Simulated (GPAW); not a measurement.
# BiSe: crystal density minus free atoms

BiSe in the cubic space group Fm3̄m, a = 6.161 Å. The map shows the electron density less that of free, spherical, neutral atoms set at the same places, in a plane through a Bi atom and its nearest Se neighbour. It comes from a density by PBE in GPAW (a 450 eV cutoff and 5 × 5 × 5 k-points). The cell and the atoms were relaxed with PBE first. Red marks more electrons than in the free atoms, blue fewer; grey discs hide the 0.65 Å about each nucleus in or near the plane.

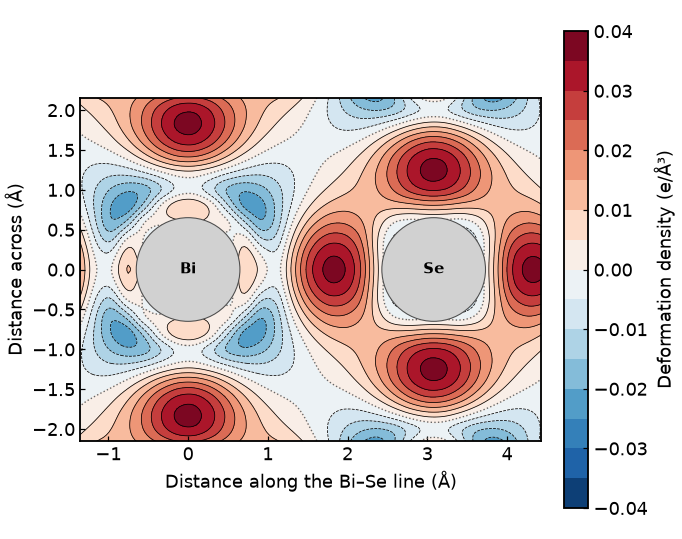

Bi and Se are 3.08 Å apart. Along the line between them the deformation density peaks 1.28 Å from Se, at 0.039 e/Å³; halfway it is 0.031 e/Å³. Counted over the region closer to an atom than to any other, the charges are Se −0.21 e and Bi +0.21 e (positive where electrons were lost). Whether BiSe takes this structure at room conditions isn't tested here.

Unless a measurement is named, the values are calculated.

Measured cost: 9.7 s on 4 MPI ranks of Arm Neoverse N1, shared host (GPAW, SCF and density, PBE, BiSe, 2 atoms, k-mesh 5×5×5, cutoff 450 eV).
